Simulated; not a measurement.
# C3H4FNa: what the fields show

Input file:

```
crystal:
  periodic: [false, false, false]
  atoms:
    - {symbol: C, position_ang: [-0.532743, 1.189743, 0.124124]}
    - {symbol: C, position_ang: [0.839364, 0.780825, -0.079470]}
    - {symbol: C, position_ang: [2.032968, 0.549048, -0.222068]}
    - {symbol: F, position_ang: [0.120626, 3.839810, 0.820648]}
    - {symbol: Na, position_ang: [1.922492, 3.166256, 0.517545]}
    - {symbol: H, position_ang: [-0.528175, 2.283721, 0.428444]}
    - {symbol: H, position_ang: [-1.116233, 1.069123, -0.802513]}
    - {symbol: H, position_ang: [-1.003547, 0.589754, 0.919122]}
    - {symbol: H, position_ang: [3.027477, 0.174959, -0.391669]}
basis:
  gaussian: {orbitals: def2-TZVPD}
output: {forces: true, orbitals: {seedname: orbitals}}
hamiltonian: {xc: pbe0}
```

Run with:

```sh
dft run input.yaml --threads 1 --pin off --max-ram 2610MiB --events-out events.jsonl --progress --plain --runs-dir runs
```

Geometry: r2SCAN-D4/def2-SVP.

All numbers below come from an electronic-structure code, isolated molecule in a Gaussian basis; Kohn-Sham density functional theory, functional PBE0.

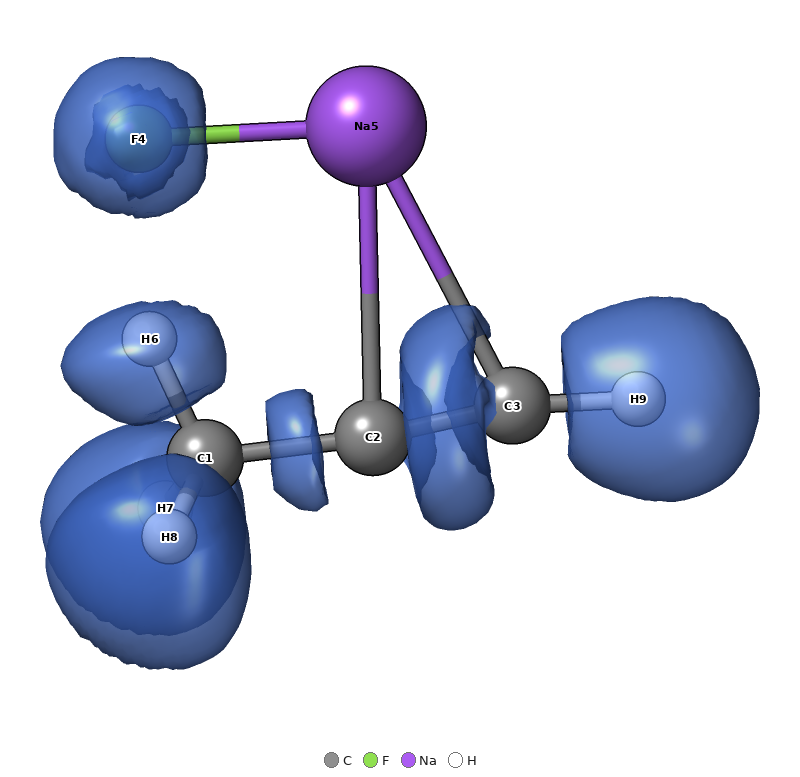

Figure 1. Isosurface of the electron localisation function at 0.8 (blue), seen across its widest extent. Only the valence region is drawn (cores and ρ < 0.01 e/Å³ removed).

**Where are the electrons localised?**

At this value the surface marks out two regions between bonded C–C atoms (shared pairs), four regions around hydrogen nuclei and one region wrapped around F (its valence shell). Profiles from the grid: C–C (1.22 Å): the ELF peaks at about 0.85 between the atoms: a multiple bond. Na–F (1.95 Å): the ELF peaks at about 0.85 in the valence shell of F, 0.6 Å from its nucleus, and is about 0.10 at the midpoint: an ionic contact with no shared pair.

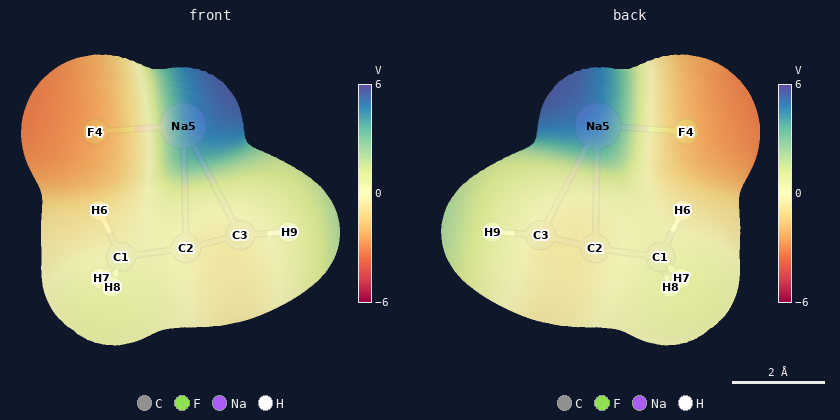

Figure 2. The electrostatic potential painted on the density surface at 0.002 e/bohr³, seen from the front and from behind; the colour scale runs from red (negative) to blue (positive).

**Which sites attract a positive test charge, and which a negative one?**

A positive charge is drawn to the negative regions and a negative charge to the positive ones. The most negative region (about −3.2 V) lies over F4, the most positive (about +5.6 V) over Na5.

**How polar is the molecule by this calculation?**

Its dipole moment is 5.89 D.

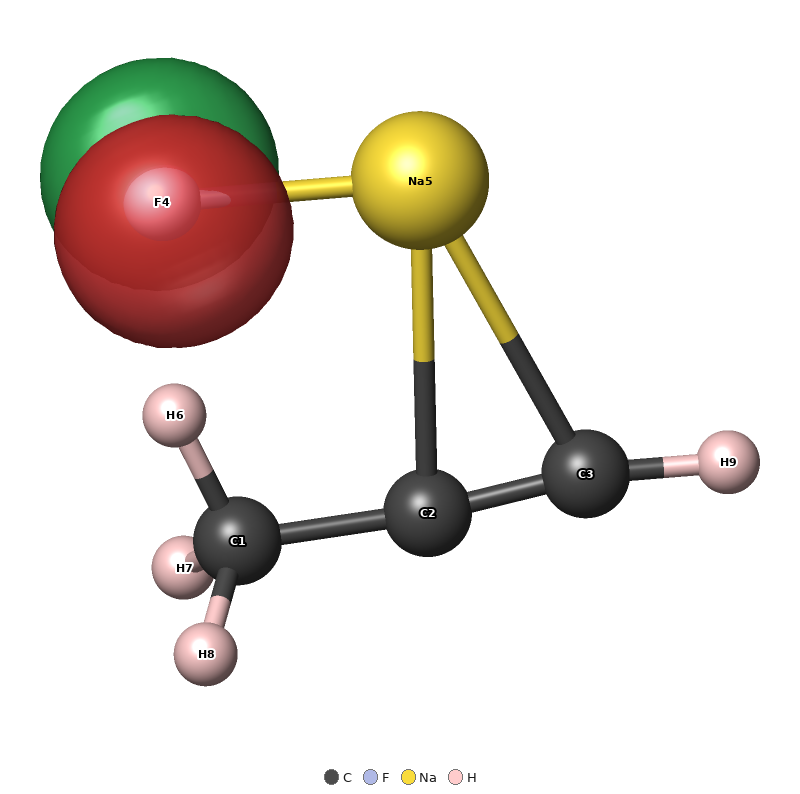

Figure 3. The HOMO−1 at ±0.15 Å⁻³ᐟ² (green and red are the two phases), seen at a tilt.

**What is the character of this orbital?**

Its weight (Hirshfeld) is mainly on F4 (about 95 %); largely a lone pair of F4. Its energy is −7.36 eV.

Run time: the run behind this (9 atoms in its input) needed 14 s (wall time) on one thread of Intel Xeon Platinum 8259CL (Skylake/Cascade Lake). The host was shared, and the program was a development build.
